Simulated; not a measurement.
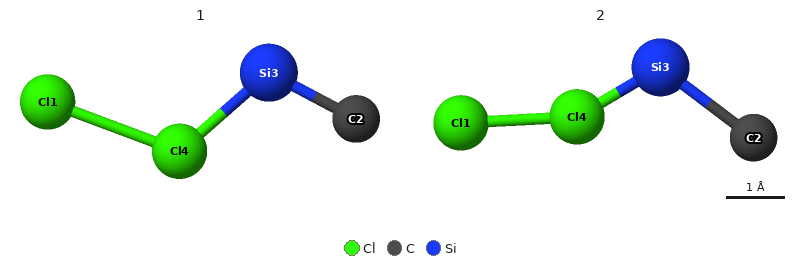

Two geometries of SiCCl2, drawn at one scale. One is the start of a relaxation, the other its converged end. Style: ball-and-stick. Shown face on.

Method: RKS PBE-D4/def2-SVP. Settings: force threshold 0.03 eV/Å; at most 250 steps.

Which geometry has the lower energy?

Structure 1 is the relaxed one. It is one of the separated reactants of a reaction. After 6 accepted moves (7 points after the start) the energy has fallen by 434.5 kJ/mol. The largest force component goes from 11 to 0.0014 eV/Å. The line search rejected the trial step at point 6 of the run. Cl4 moves most after the best rigid fit: 0.61 Å. By element the largest moves are Cl 0.61 Å, C 0.33 Å, Si 0.17 Å. Among the contacts that change: Cl1–Cl4 2.040 → 2.482 Å, Si3–Cl4 1.702 → 2.088 Å, C2–Si3 2.061 → 1.744 Å. Bond angles that change, for instance: Cl1–Cl4–Si3 152.1° → 117.7°.

Timing: the run behind this (4 atoms in its input) needed 9.5 s on 2 threads of Arm Neoverse V2. The command was `dft run in.yaml --threads 2 --pin off --events-out ev --progress --plain --max-ram 4352MiB`. The host was shared with other jobs. The program was a development build.
